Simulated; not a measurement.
**SrOs5: from a guess to a relaxed structure**

Where does this trial cell of SrOs5 go when cell and atoms are let free?

Method: DFT PBE, scalar-relativistic, plane waves, PAW.

## 1. The system as given

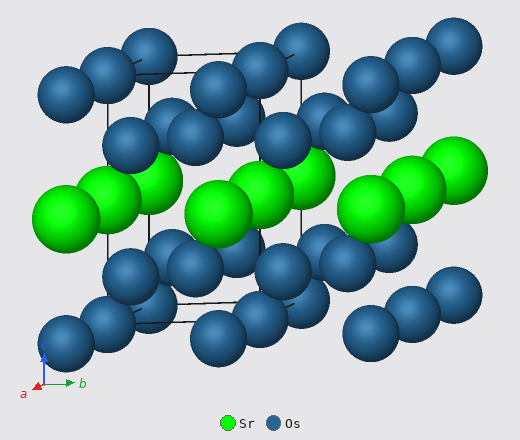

The starting structure, seen slightly off an axis (strontium green, osmium blue). 2×2×1 cells are drawn. Atoms on the faces are drawn again on the opposite ones.

As a file:

```xyz
6
Lattice="4.3044 0.0000 0.0000 -2.1522 3.7277 0.0000 0.0000 0.0000 6.8546" Properties=species:S:1:pos:R:3 pbc="T T T"
Sr    0.0000    0.0000    3.4273
Os    0.0000    2.4851    5.2345
Os    0.0000    2.4851    1.6201
Os    2.1522    1.2426    1.6201
Os    2.1522    1.2426    5.2345
Os    0.0000    0.0000    0.0000
```

A structure generator made this guess: random cell by space group and Wyckoff sites (P6/mmm, No. 191). Its size is a rough estimate.

## 2. Probe: one point on a coarse mesh

input.yaml reads:

```yaml
crystal:
  lattice:
    - [4.30438813, 0.0, 0.0]
    - [-2.15219407, 3.72770947, 0.0]
    - [0.0, 0.0, 6.8546226]
  atoms:
    - { symbol: Sr, position: [0.0, 0.0, 0.5] }
    - { symbol: Os, position: [0.33333333, 0.66666667, 0.76364425] }
    - { symbol: Os, position: [0.33333333, 0.66666667, 0.23635575] }
    - { symbol: Os, position: [0.66666667, 0.33333333, 0.23635575] }
    - { symbol: Os, position: [0.66666667, 0.33333333, 0.76364425] }
    - { symbol: Os, position: [0.0, 0.0, 0.0] }
basis:
  ecutwfc: 420
kpoints:
  mp_grid: { grid: [6, 6, 4] }
hamiltonian:
  xc: pbe
scf:
  occupations: { method: gaussian, width: 0.1 }
  lower_state_search: "off"
output:
  forces: true
  stress: true
  eigenvalues: true
```

On the command line:

```console
> dft run input.yaml --threads 1 --pin off --max-ram 2560MiB --backend cpu --events-out ev --progress --plain --runs-dir out
```

The program printed, shortened:

```text
Warning: RAYON_NUM_THREADS=1 ignored (pool sized by the plan → 1); use --threads N
[...]
Pseudopotentials: kind: paw
Pseudopotential: Sr, paw, valence charge 10, recommended cutoff 420 eV (normal), Sr.paw
Pseudopotential: Os, paw, valence charge 16, recommended cutoff 420 eV (normal), Os.paw
Functional definition: PBE
[...]
Crystal: 6 atoms, lattice volume = 109.986 Å³
Basis set: ecut = 420 eV, 2177 PW (Γ), exchange–correlation on 60×60×96 points (8 copies of the dense FFT grid, shifted against one another)
Bands: 54, of which v1, the nominal top of the filled ones, is band 45 counted from 1 (44 counted from 0)
Symmetry: 24 space group operations
Space group: P6/mmm (ITA 191), of the structure as read, at distance tolerance 4.8e-5 Å
[...]
SCF converged after 7 iterations
Free energy (F): -60460.616144 eV
[...]
E sigma→0 (E₀):  -60460.590047 eV
Entropy (-TS):   -0.052193 eV (-8.699 meV/atom)
Fermi energy:    18.200136 eV
[...]
--- Forces (eV/Å), atoms counted from 1 ---
  atom   1  Sr     0.00000000     0.00000000     0.00000000
  atom   2  Os     0.00000000    -0.00000000     2.28000539
  atom   3  Os     0.00000000    -0.00000000    -2.28000539
  atom   4  Os    -0.00000000     0.00000000    -2.28000539
  atom   5  Os    -0.00000000     0.00000000     2.28000539
  atom   6  Os    -0.00000000     0.00000000     0.00000000
[...]
--- Stress (GPa, compression-positive) ---
       -3.281729      -0.000000       0.000000
       -0.000000      -3.281729       0.000000
        0.000000       0.000000      -6.334233
  P = ⅓ Tr σ = -4.2992 GPa (-42.992 kbar)
--- Band table (eV; the first three rows and the last of 21) ---
[...]
```

Run time: 13 s. Hardware: 1 thread of Intel Xeon at 2.50GHz (Skylake/Cascade Lake), shared host; peak memory 0.43 GiB.

Read-out: pressure -4.3 GPa, largest force 2.28 eV/Å, gap on this mesh none (metal). A guess like this is first relaxed loosely on the coarse mesh.

(Continued in part 2 of 4.)
